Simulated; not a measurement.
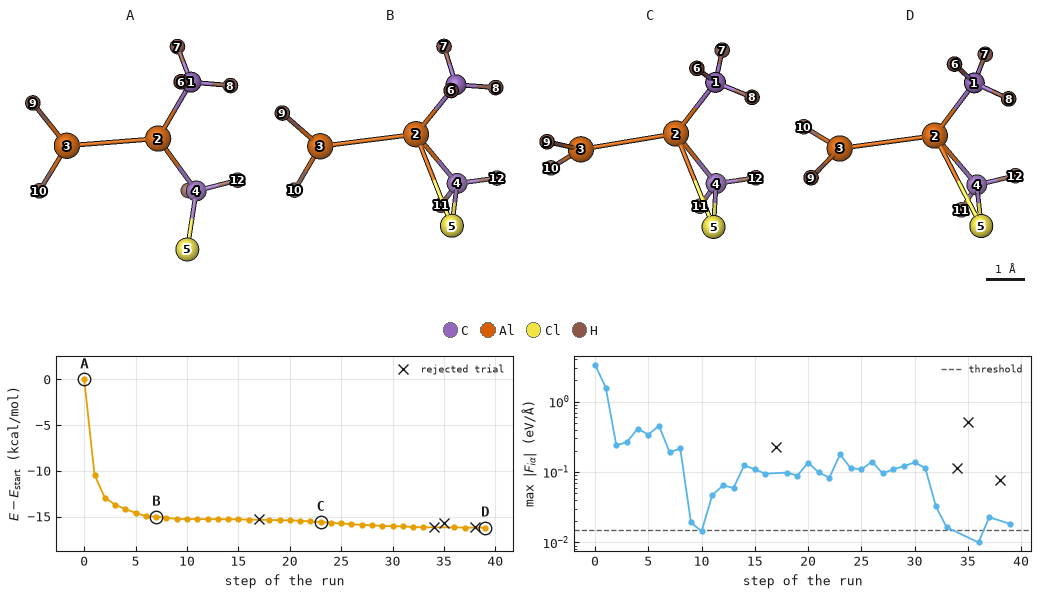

Frames of a relaxation of C2H7Al2Cl, marked on the history of the run. A ball-and-stick model, seen at a tilt.

The run was meant to prepare an end point of a later path (torsion) calculation, from a guessed geometry; whether the relaxed structure still is that end point isn't judged here.

Level of theory: RKS r2SCAN-D4/6-31G. Settings: no spin polarisation; force threshold 0.015 eV/Å; at most 40 steps.

### Describe the path.

The relaxation stopped without meeting its thresholds, so the last structure isn't shown to be converged. It used up its limit of 40 steps. After 35 accepted moves (39 points after the start) the energy has fallen by 16.2 kcal/mol. Largest force component: 3.3 eV/Å at the start, 0.018 eV/Å at the end. The line search rejected the trial steps at points 17, 34, 35, 38 of the run, counted from 0. The forces were under the threshold at step 10 (counted from 0), but the run went on from there. The atom that moves furthest after the best rigid fit is H9 (2.05 Å). By element the largest moves are H 2.05 Å, Cl 1.05 Å, Al 0.22 Å, C 0.18 Å. Among the contacts that change: Al2–Cl5 3.094 → 2.809 Å, C4–Cl5 1.780 → 1.965 Å, Al2–Al3 2.467 → 2.586 Å, C1–H6 1.186 → 1.096 Å. Among the angles between lasting bonds that change: Al2–C4–Cl5 110.1° → 90.0°, Al2–C4–H12 105.6° → 119.3°, Al2–C4–H11 111.1° → 122.3°. Among other motions, groups turn about Al2–Al3 by about 85°, C1–Al2 by about 40°. From step 0 to 7: Cl5 moves most (0.94 Å), energy −15.0 kcal/mol. From step 7 to 23: H9 moves most (0.92 Å), energy −0.58 kcal/mol. From step 23 to 39: H10 moves most (1.09 Å), energy −0.61 kcal/mol.

Time and hardware: the r2SCAN-D4/6-31G relaxation behind this (12 atoms in its input) lasted 4.5 min of wall time on one thread (processor not recorded). Launch command: `dft run input.yaml --threads 1 --pin off --max-ram 2048MiB --backend cpu --events-out ev --progress --plain --runs-dir out`. The program was a development build.
